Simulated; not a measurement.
# armchair VS2 nanoribbon (N = 8, bare edges): bands by functional and under strain, part 3 of 4

Wanted: the relaxed geometry and the bands of the armchair VS2 nanoribbon (N = 8, bare edges).

DFT PBE, plane waves, PAW; relaxation of a wire's period (the session's first sound run).

So far, absolute moment (μB): step 2 (the relaxed wire, PBE) 4.78; step 3 (bands of the perfect wire, PBE) 4.78; step 4 (levels at the same atoms, k-mesh 1×1×11, LDA PBE) 2.44; step 5 (levels at the same atoms, k-mesh 1×1×11 (run 2), PBEsol PBE) 3.60.

### 6. Levels at the same atoms, k-mesh 1×1×11 (run 3)

This step: DFT PBE, plane waves, PAW; bands of a perfect wire at the PBE geometry.

The same atoms without spin show what the magnetic order does to the bands. Against the first PBE run of this kind, the mesh along the wire has 11 points against 15.

Input file input.yaml:

```yaml
crystal:
  lattice:
    - [18.095, 0.0, 0.0]
    - [0.0, 9.98, 0.0]
    - [0.0, 0.0, 5.4583111086]
  atoms:
    - { symbol: V, position: [0.21883114, 0.5, 0.006350273] }
    - { symbol: V, position: [0.365955664, 0.5, 0.009754275] }
    - { symbol: V, position: [0.544287201, 0.5, 0.010863928] }
    - { symbol: V, position: [0.718108733, 0.5, 0.987300424] }
    - { symbol: S, position: [0.187488073, 0.635596206, 0.324965571] }
    - { symbol: S, position: [0.187488073, 0.364403794, 0.324965571] }
    - { symbol: S, position: [0.368960279, 0.64971777, 0.336770506] }
    - { symbol: S, position: [0.368960279, 0.35028223, 0.336770506] }
    - { symbol: S, position: [0.543726633, 0.64770307, 0.345199815] }
    - { symbol: S, position: [0.543726633, 0.35229693, 0.345199815] }
    - { symbol: S, position: [0.717955221, 0.660904112, 0.31926299] }
    - { symbol: S, position: [0.717955221, 0.339095888, 0.31926299] }
    - { symbol: V, position: [0.281891267, 0.5, 0.487300424] }
    - { symbol: V, position: [0.455712799, 0.5, 0.510863928] }
    - { symbol: V, position: [0.634044336, 0.5, 0.509754275] }
    - { symbol: V, position: [0.78116886, 0.5, 0.506350273] }
    - { symbol: S, position: [0.282044779, 0.660904112, 0.81926299] }
    - { symbol: S, position: [0.282044779, 0.339095888, 0.81926299] }
    - { symbol: S, position: [0.456273367, 0.64770307, 0.845199815] }
    - { symbol: S, position: [0.456273367, 0.35229693, 0.845199815] }
    - { symbol: S, position: [0.631039721, 0.64971777, 0.836770506] }
    - { symbol: S, position: [0.631039721, 0.35028223, 0.836770506] }
    - { symbol: S, position: [0.812511927, 0.635596206, 0.824965571] }
    - { symbol: S, position: [0.812511927, 0.364403794, 0.824965571] }
kpoints:
  mp_grid: { grid: [1, 1, 11] }
  band_path: { path: ["Γ", Z], npoints: 50 }
scf:
  occupations: { method: fermi_dirac, width: 0.05 }
hamiltonian:
  xc: pbe
```

On the command line:

```sh
$ dft run input.yaml --threads 4 --pin off --max-ram 16384MiB --backend cpu --events-out ev --progress --plain --runs-dir out
```

Numbers of over 12 decimals in the logs are rounded to 6 here.

What it wrote:

```text
[...]
Crystal: 24 atoms, lattice volume = 985.706 Å³
Basis set: ecut = 420 eV, 19227 PW (Γ)
Bands: 124, of which v1, the nominal top of the filled ones, is band 100 counted from 1 (99 counted from 0)
Symmetry: 4 space group operations
[...]
k-points: 6 of 11 (time reversal used)
[...]
--- Band table (eV; the first three rows and the last of 6) ---
  k-point 0: bands = [... 96 lower, 0.3844, 0.5300, 0.6205, 0.6293, 0.6912, 0.9500, 1.1142, 1.1355, ... 20 higher]
  k-point 1: bands = [... 96 lower, 0.3849, 0.5121, 0.6209, 0.6395, 0.6700, 0.9286, 1.1051, 1.1149, ... 20 higher]
  k-point 2: bands = [... 96 lower, 0.3844, 0.4673, 0.6088, 0.6267, 0.6622, 0.8624, 1.0510, 1.0723, ... 20 higher]
  k-point 5: bands = [... 96 lower, 0.3116, 0.3615, 0.4421, 0.4747, 0.6783, 0.6882, 0.7943, 0.8127, ... 20 higher]
[key lines of the parts left out:]
SCF converged after 11 iterations
Free energy (F): -37747.979215 eV
Fermi energy:    0.648628 eV
```

Elapsed: 78 s, on 4 threads of Intel Xeon Platinum 8559C (Emerald Rapids), shared host; peak memory 4.9 GiB.

Electronic bands along the path, in eV, zero at the Fermi level; # counts the bands kept:

```csv
point,#49,#50,#51,#52,#53,#54,#55,#56
Γ,-0.26,-0.12,-0.03,-0.02,0.04,0.30,0.47,0.49
Z,-0.32,-0.32,-0.20,-0.20,0.04,0.04,0.14,0.14
```

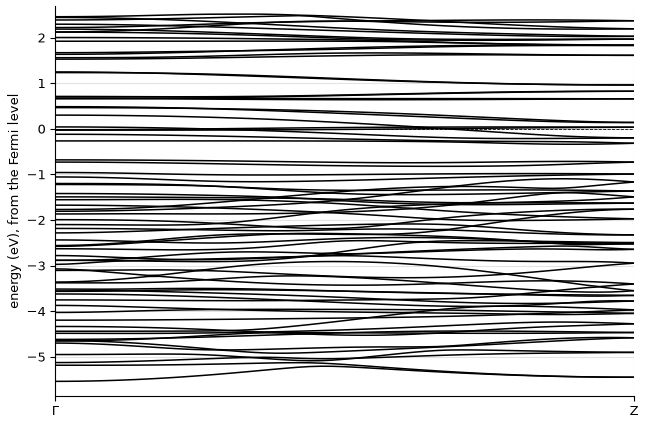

Electronic bands along the path.

Bands cross the Fermi level, as under PBE at the relaxed period.

### 7. At a strained period, period over the relaxed period 1.03, k-mesh 1×1×11

This step: DFT PBE, plane waves, PAW; relaxation at a fixed period.

The period is set to 1.03 times the relaxed one and the atoms relax within it: strain changes bond lengths and angles, which shifts the bands against each other. Against the first PBE run of this kind, the mesh along the wire has 11 points against 15.

The cell differs from the one that the last finished run ended in (c 5.458 → 5.622 Å).

Input file input.yaml:

```yaml
crystal:
  lattice:
    - [18.095, 0.0, 0.0]
    - [0.0, 9.98, 0.0]
    - [0.0, 0.0, 5.6220604418]
  atoms:
    - { symbol: V, position: [0.21883114, 0.5, 0.006350273], spin: 0.21 }
    - { symbol: V, position: [0.365955664, 0.5, 0.009754275], spin: -0.28 }
    - { symbol: V, position: [0.544287201, 0.5, 0.010863928], spin: -0.31 }
    - { symbol: V, position: [0.718108733, 0.5, 0.987300424], spin: 0.1 }
    - { symbol: S, position: [0.187488073, 0.635596206, 0.324965571], spin: -0.31 }
    - { symbol: S, position: [0.187488073, 0.364403794, 0.324965571], spin: -0.31 }
    - { symbol: S, position: [0.368960279, 0.64971777, 0.336770506] }
    - { symbol: S, position: [0.368960279, 0.35028223, 0.336770506] }
    - { symbol: S, position: [0.543726633, 0.64770307, 0.345199815] }
    - { symbol: S, position: [0.543726633, 0.35229693, 0.345199815] }
    - { symbol: S, position: [0.717955221, 0.660904112, 0.31926299] }
    - { symbol: S, position: [0.717955221, 0.339095888, 0.31926299] }
    - { symbol: V, position: [0.281891267, 0.5, 0.487300424], spin: 0.1 }
    - { symbol: V, position: [0.455712799, 0.5, 0.510863928], spin: -0.31 }
    - { symbol: V, position: [0.634044336, 0.5, 0.509754275], spin: -0.28 }
    - { symbol: V, position: [0.78116886, 0.5, 0.506350273], spin: 0.21 }
    - { symbol: S, position: [0.282044779, 0.660904112, 0.81926299] }
    - { symbol: S, position: [0.282044779, 0.339095888, 0.81926299] }
    - { symbol: S, position: [0.456273367, 0.64770307, 0.845199815] }
    - { symbol: S, position: [0.456273367, 0.35229693, 0.845199815] }
    - { symbol: S, position: [0.631039721, 0.64971777, 0.836770506] }
    - { symbol: S, position: [0.631039721, 0.35028223, 0.836770506] }
    - { symbol: S, position: [0.812511927, 0.635596206, 0.824965571], spin: -0.31 }
    - { symbol: S, position: [0.812511927, 0.364403794, 0.824965571], spin: -0.31 }
magnetization:
  spin_polarized: true
kpoints:
  mp_grid: { grid: [1, 1, 11] }
  band_path: { path: ["Γ", Z], npoints: 50 }
scf:
  occupations: { method: fermi_dirac, width: 0.05 }
hamiltonian:
  xc: pbe
relax:
  max_steps: 40
  f_tol: 0.02
output:
  stress: true
```

What it wrote:

```text
Warning: output.stress: scf.convergence.dr2_threshold = 1e-7 eV (the SCF's general default) is looser than the 2.4e-9 eV advised for a printed stress (1e-10 eV for each atom of the cell: 24). What an SCF threshold leaves in a stress goes as its square root, and in the free energy as the threshold itself, and one threshold admits the most on a small cell: [figures from the program's tests cut] Every solve of this run  [...]
[...]
Crystal: 24 atoms, lattice volume = 1015.277 Å³
Basis set: ecut = 420 eV, 19875 PW (Γ), exchange–correlation on 250×144×80 points (8 copies of the dense FFT grid, shifted against one another)
Bands: 126, of which v1, the nominal top of the filled ones, is band 100 counted from 1 (99 counted from 0)
Symmetry: 4 space group operations
[...]
k-points: 6 of 11 (time reversal used)
[...]
Starting moments: Σ|m| = 3.04 μB on 12 of 24 sites
[...]
SCF iter   1: F=—  HF=-37756.054577 eV  |F-HF|=—  |Δ(HF+E_count)|=         —  Δρ=2.09e-2 (↑2.09e-2 ↓2.09e-2)  dr2=3.35e1  dr2_m=8.43e-2  M=-1.435 μB ∫|m|=2.652 μB  β_m=0.30  ethr=3.10e-3  ⟨swp⟩=7.3  Hψ=6352  notcnv=0
[...]
SCF iter  14: F=-37748.062829 eV  HF=-37748.062831 eV  |F-HF|=2.11e-6  |Δ(HF+E_count)|=   4.73e-8  Δρ=9.39e-6 (↑6.44e-6 ↓9.39e-6)  dr2=2.33e-6  dr2_m=1.71e-7  M=-2.937 μB ∫|m|=5.465 μB  ethr=6.96e-10  ⟨swp⟩=2.0  Hψ=4514  notcnv=0
SCF 1 converged in 14 iterations: F = -37748.062829 eV  dr2 = 2.33e-6
[...]
relax step   1: F+E_penalty+E_count = -37748.06282936 eV  Δ(F+E_penalty+E_count) = +0.000e0 eV  max|allowed force component| = 3.388e-1 eV/Å  Δτ_max = 0.0000 Å  (14 SCF iters, dr2 threshold 1.00e-5 eV, accepted)
[...]
SCF iter   9: F=-37748.120547 eV  HF=-37748.120549 eV  |F-HF|=1.75e-6  |Δ(HF+E_count)|=   2.87e-7  Δρ=5.64e-6 (↑5.64e-6 ↓5.51e-6)  dr2=1.94e-6  dr2_m=5.13e-8  M=-2.894 μB ∫|m|=5.069 μB  ethr=1.18e-9  ⟨swp⟩=2.0  Hψ=5289  notcnv=0
SCF 2 converged in 9 iterations: F = -37748.120547 eV  dr2 = 1.94e-6
relax step   2: F+E_penalty+E_count = -37748.12054713 eV  Δ(F+E_penalty+E_count) = -5.772e-2 eV  max|allowed force component| = 1.376e-1 eV/Å  Δτ_max = 0.0704 Å  (9 SCF iters, dr2 threshold 7.17e-6 eV, accepted)
SCF iter   1: F=—  HF=-37748.125106 eV  |F-HF|=—  |Δ(HF+E_count)|=         —  Δρ=4.54e-4 (↑4.44e-4 ↓4.54e-4)  dr2=4.73e-3  dr2_m=2.48e-4  M=-2.868 μB ∫|m|=5.034 μB  β_m=0.65  ethr=5.33e-5  ⟨swp⟩=2.1  Hψ=2842  notcnv=0  defer=123
[...]
SCF iter   9: F=-37748.125965 eV  HF=-37748.125965 eV  |F-HF|=1.10e-7  |Δ(HF+E_count)|=   5.74e-8  Δρ=1.39e-6 (↑1.39e-6 ↓1.08e-6)  dr2=1.25e-7  dr2_m=6.35e-9  M=-2.854 μB ∫|m|=4.987 μB  ethr=8.78e-11  ⟨swp⟩=1.9  Hψ=4428  notcnv=0
SCF 3 converged in 9 iterations: F = -37748.125965 eV  dr2 = 1.25e-7
relax step   3: F+E_penalty+E_count = -37748.12596532 eV  Δ(F+E_penalty+E_count) = -5.418e-3 eV  max|allowed force component| = 4.837e-2 eV/Å  Δτ_max = 0.0211 Å  (9 SCF iters, dr2 threshold 1.18e-6 eV, accepted)
[...]
relax step   4: F+E_penalty+E_count = -37748.12663465 eV  Δ(F+E_penalty+E_count) = -6.693e-4 eV  max|allowed force component| = 1.097e-1 eV/Å  Δτ_max = 0.0222 Å  (11 SCF iters, accepted)
[...]
relax step   5: F+E_penalty+E_count = -37748.12836675 eV  Δ(F+E_penalty+E_count) = -1.732e-3 eV  max|allowed force component| = 1.730e-2 eV/Å  Δτ_max = 0.0081 Å  (8 SCF iters, dr2 threshold 1.49e-6 eV, accepted)
[...]
SCF iter   4: F=-37748.128367 eV  HF=-37748.128367 eV  |F-HF|=1.99e-8  |Δ(HF+E_count)|=   1.30e-8  Δρ=7.43e-7 (↑3.91e-7 ↓7.43e-7)  dr2=2.22e-8  dr2_m=8.34e-10  M=-2.858 μB ∫|m|=4.883 μB  ethr=2.33e-11  ⟨swp⟩=1.8  Hψ=4006  notcnv=0
SCF 6 converged in 4 iterations: F = -37748.128367 eV  dr2 = 2.22e-8
relax step   6: F+E_penalty+E_count = -37748.12836724 eV  Δ(F+E_penalty+E_count) = -4.898e-7 eV  max|allowed force component| = 1.736e-2 eV/Å  Δτ_max = 0.0000 Å  (4 SCF iters, accepted)
[...]
the band table was solved once a step of the walk had ended and its energy, with any forces and stress, was formed, with the checks that follow a solve (7395 applications of the Hamiltonian). They found nothing against the state; the energy, forces and stress were not computed again (output.eigenvalues in the input reference)
[...]
SCF converged after 4 iterations
Magnetization: -2.8583 μB (98.5708 up, 101.4292 down)
Absolute magnetization: 4.8980 μB (∫|ρ↑−ρ↓|, with the PAW one-centre terms)
[...]
Per-site moments (μB) at R_I (Å): [(0.227529, 0.916786), (-0.308311, 0.971570), (-0.321678, 0.970208), (0.088150, 0.958177), (-0.312380, 0.942374), (-0.312380, 0.942374), (-0.00112364, 0.958177), (-0.00112364, 0.958177), (0.014514, 0.970208), (0.014514, 0.970208), (-0.013978, 0.916786), (-0.013978, 0.916786), (0.088150, 0.958177), (-0.321678, 0.970208), (-0.308311, 0.971570), (0.227529, 0.916786), (-0.013978, 0.916786), (-0.013978, 0.916786), (0.014514, 0.970208), (0.014514, 0.970208), (-0.00112364, 0.958177), (-0.00112364, 0.958177), (-0.312380, 0.942374), (-0.312380, 0.942374)]
Free energy (F): -37748.128367 eV
[...]
Internal energy: -37748.060253 eV  (E = F + TS)
E sigma→0 (E₀):  -37748.094310 eV
Entropy (-TS):   -0.068114 eV (-2.838 meV/atom)
Fermi energy:    0.440003 eV
[...]
--- Forces (eV/Å), atoms counted from 1 ---
  atom   1  V      0.01735694     0.00000000    -0.01007203
  atom   2  V     -0.00199166     0.00000000     0.00891041
  atom   3  V     -0.00084671     0.00000000     0.00241621
  atom   4  V      0.00290326     0.00000000    -0.00411942
  atom   5  S     -0.00127513    -0.00129113     0.00172323
  atom   6  S     -0.00127513     0.00129113     0.00172323
  atom   7  S     -0.00559374    -0.00092753    -0.00144423
  atom   8  S     -0.00559374     0.00092753    -0.00144423
  atom   9  S      0.00275147     0.00795595    -0.00188432
  atom  10  S      0.00275147    -0.00795595    -0.00188432
  atom  11  S     -0.00023469    -0.00299702     0.00303669
  atom  12  S     -0.00023469     0.00299702     0.00303669
  atom  13  V     -0.00290326     0.00000000    -0.00411942
  atom  14  V      0.00084671     0.00000000     0.00241621
  atom  15  V      0.00199166     0.00000000     0.00891041
  atom  16  V     -0.01735694     0.00000000    -0.01007203
  atom  17  S      0.00023469    -0.00299702     0.00303669
  atom  18  S      0.00023469     0.00299702     0.00303669
  atom  19  S     -0.00275147     0.00795595    -0.00188432
  atom  20  S     -0.00275147    -0.00795595    -0.00188432
  atom  21  S      0.00559374    -0.00092753    -0.00144423
  atom  22  S      0.00559374     0.00092753    -0.00144423
  atom  23  S      0.00127513    -0.00129113     0.00172323
  atom  24  S      0.00127513     0.00129113     0.00172323
  max |Σ_I F_I| component: 4.21e-6 eV/Å
--- Stress (GPa, compression-positive) ---
       -0.010608       0.000000       0.000000
        0.000000       0.073713       0.000000
        0.000000       0.000000      -1.434016
  P = ⅓ Tr σ = -0.4570 GPa (-4.570 kbar)
--- Band table (eV; the first three rows and the last of 12) ---
  k-point 0 ↑: bands = [... 96 lower, 0.1606, 0.3193, 0.5698, 0.7629, 0.7699, 0.8063, 0.9669, 1.0383, ... 22 higher]
  k-point 1 ↑: bands = [... 96 lower, 0.1680, 0.3061, 0.5531, 0.7899, 0.7933, 0.7939, 0.9477, 1.0195, ... 22 higher]
  k-point 2 ↑: bands = [... 96 lower, 0.1887, 0.2738, 0.5037, 0.7518, 0.8555, 0.8585, 0.8873, 0.9618, ... 22 higher]
  k-point 5 ↓: bands = [... 96 lower, 0.0397, 0.1009, 0.1368, 0.1580, 0.1705, 0.1717, 0.6887, 0.6894, ... 22 higher]
--- Relaxed structure (6 steps of the walk, 6 accepted, 0 SCFs on fresh bases) ---
  F+E_penalty+E_count = -37748.12836724 eV   max|allowed force component| = 1.736e-2 eV/Å
  atoms:
    - { symbol: V, position: [0.222353, 0.5, 0.00988507] }
    - { symbol: V, position: [0.367001, 0.5, 0.011113] }
    - { symbol: V, position: [0.543619, 0.5, 0.013402] }
    - { symbol: V, position: [0.716365, 0.5, 0.989541] }
    - { symbol: S, position: [0.191239, 0.635062, 0.322315] }
    - { symbol: S, position: [0.191239, 0.364938, 0.322315] }
    - { symbol: S, position: [0.370499, 0.648238, 0.336906] }
    - { symbol: S, position: [0.370499, 0.351762, 0.336906] }
    - { symbol: S, position: [0.543555, 0.647118, 0.345784] }
    - { symbol: S, position: [0.543555, 0.352882, 0.345784] }
    - { symbol: S, position: [0.717324, 0.660455, 0.316357] }
    - { symbol: S, position: [0.717324, 0.339545, 0.316357] }
    - { symbol: V, position: [0.283635, 0.5, 0.489541] }
    - { symbol: V, position: [0.456381, 0.5, 0.513402] }
    - { symbol: V, position: [0.632999, 0.5, 0.511113] }
    - { symbol: V, position: [0.777647, 0.5, 0.509885] }
    - { symbol: S, position: [0.282676, 0.660455, 0.816357] }
    - { symbol: S, position: [0.282676, 0.339545, 0.816357] }
    - { symbol: S, position: [0.456445, 0.647118, 0.845784] }
    - { symbol: S, position: [0.456445, 0.352882, 0.845784] }
    - { symbol: S, position: [0.629501, 0.648238, 0.836906] }
    - { symbol: S, position: [0.629501, 0.351762, 0.836906] }
    - { symbol: S, position: [0.808761, 0.635062, 0.822315] }
    - { symbol: S, position: [0.808761, 0.364938, 0.822315] }
```

The job ended after 5.4 min (4 threads; peak memory 7.3 GiB).

The steps of the relaxation:

```csv
step,energy less that of the first step (eV),largest force component (eV/Å)
1,0.0000,0.3388
2,-0.0577,0.1376
3,-0.0631,0.0484
4,-0.0638,0.1097
5,-0.0655,0.0173
6,-0.0655,0.0174
```

Forces are held to the 4 operations that the run works with; a distortion that breaks them can't arise in this run.

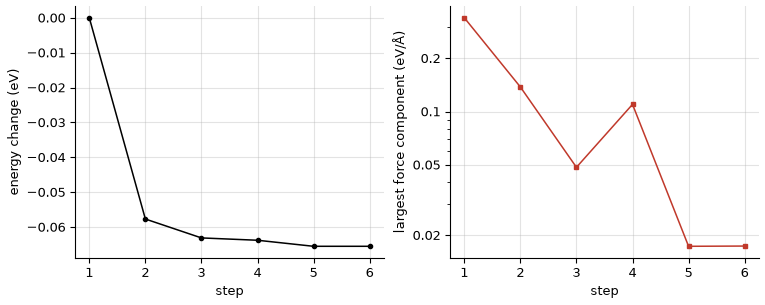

Energy and largest force along the relaxation.

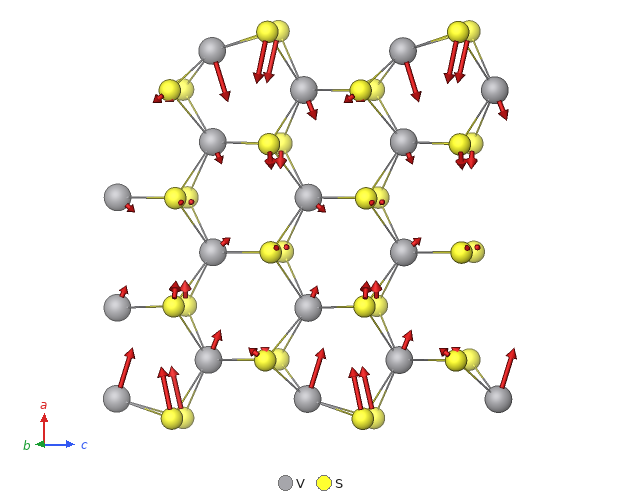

Displacements in the relaxation, exaggerated; the longest in the cell stands for 0.07 Å. 1×1×2 cells are drawn. Some periodic images of atoms are drawn too.

The atoms that moved most (Å):

```csv
atom,dx,dy,dz,length
S23,-0.068,-0.005,-0.015,0.070
S24,-0.068,0.005,-0.015,0.070
S5,0.068,-0.005,-0.015,0.070
S6,0.068,0.005,-0.015,0.070
V16,-0.064,0.000,0.020,0.067
V1,0.064,0.000,0.020,0.067
V13,0.032,0.000,0.013,0.034
V4,-0.032,0.000,0.013,0.034
```

Final coordinates:

```xyz
24
Lattice="18.0950 0.0000 0.0000 0.0000 9.9800 0.0000 0.0000 0.0000 5.6221" Properties=species:S:1:pos:R:3
V     4.0235    4.9900    0.0556
V     6.6409    4.9900    0.0625
V     9.8368    4.9900    0.0753
V    12.9626    4.9900    5.5633
S     3.4605    6.3379    1.8121
S     3.4605    3.6421    1.8121
S     6.7042    6.4694    1.8941
S     6.7042    3.5106    1.8941
S     9.8356    6.4582    1.9440
S     9.8356    3.5218    1.9440
S    12.9800    6.5913    1.7786
S    12.9800    3.3887    1.7786
V     5.1324    4.9900    2.7522
V     8.2582    4.9900    2.8864
V    11.4541    4.9900    2.8735
V    14.0715    4.9900    2.8666
S     5.1150    6.5913    4.5896
S     5.1150    3.3887    4.5896
S     8.2594    6.4582    4.7551
S     8.2594    3.5218    4.7551
S    11.3908    6.4694    4.7051
S    11.3908    3.5106    4.7051
S    14.6345    6.3379    4.6231
S    14.6345    3.6421    4.6231
```

This step gave:

```
energy at zero smearing : -37748.0943 eV
total moment            : -2.858 μB
absolute moment         : 4.898 μB
```

Bands cross the Fermi level, as under PBE at the relaxed period, with an absolute moment of 4.90 μB a cell.

(Part 3 of 4 ends here.)

[Logs are printed without paths, hosts, clocks, repeated set-up lines and the standing remarks that a program may print on its own settings, such as how far it seeks lower states.]

[Hosts, paths, dates, database ids (printed as entryN), source tags and the programs' standing remarks are cut or masked in the printed files.]
